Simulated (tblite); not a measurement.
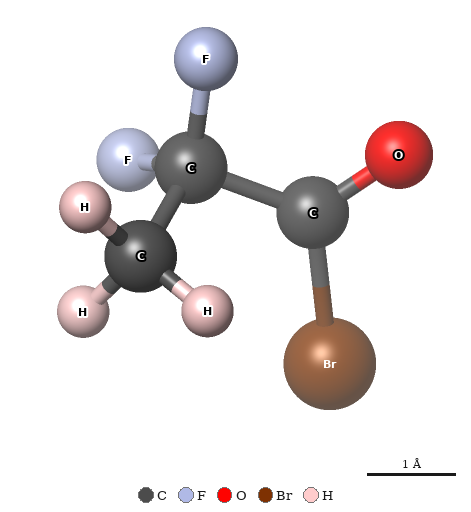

C₃H₃BrF₂O, before the relaxation. Style: ball-and-stick. Shown at a tilt.

These are results of GFN2-xTB geometry optimisation, gas phase (tblite), not measurements.

```xyz
10

C    -0.8842   -0.7127   -0.1256
C    -0.2096    0.6445   -0.0565
F    -0.1864    1.2758   -1.2655
F    -0.7450    1.4649    0.9167
C     1.2111    0.3392    0.3897
O     1.6678    0.8027    1.4181
Br    2.3205   -0.7861   -0.7262
H    -0.8803   -0.9677   -1.2099
H    -0.3346   -1.4819    0.4205
H    -1.9505   -0.5740    0.2163
```

### Where does the relaxation end?

The energy falls by 8.54 kcal/mol in 53 geometry steps. The largest move after the best rigid fit is that of H9, 0.77 Å. By element the largest moves are H 0.77 Å, Br 0.62 Å, O 0.35 Å, F 0.10 Å, C 0.09 Å. Near-neighbour distances that change, for instance: C1–H10 1.128 → 1.088 Å, C5–O6 1.217 → 1.178 Å, C1–H8 1.114 → 1.087 Å, C2–F4 1.381 → 1.356 Å. Among the angles between lasting bonds that change: C2–C5–Br7 118.9° → 111.1°, C1–C2–C5 104.4° → 111.4°, C2–C5–O6 121.5° → 127.2°. Among other motions, groups turn about C1–C2 by about 40°.

The structure at the end:

```xyz
10

C    -0.9324   -0.7156   -0.0899
C    -0.1613    0.5902   -0.0054
F    -0.2290    1.2653   -1.1805
F    -0.7085    1.4133    0.9235
C     1.3035    0.3502    0.3709
O     1.7969    0.4826    1.4318
Br    2.3086   -0.3223   -1.1371
H    -0.5030   -1.3483   -0.8625
H    -0.9006   -1.2225    0.8713
H    -1.9655   -0.4882   -0.3446
```

The end point in the same view:

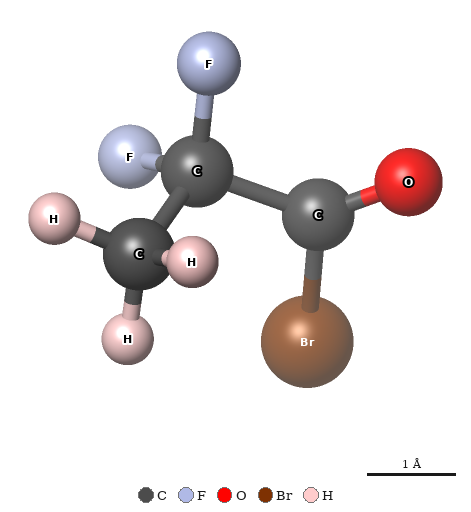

Time and hardware: the GFN2-xTB geometry optimisation behind this (10 atoms in its input) needed 0.26 s (wall time) on one thread of Arm Neoverse V1, with a peak memory of 0.18 GiB. The host was shared with other jobs, which can slow a run.
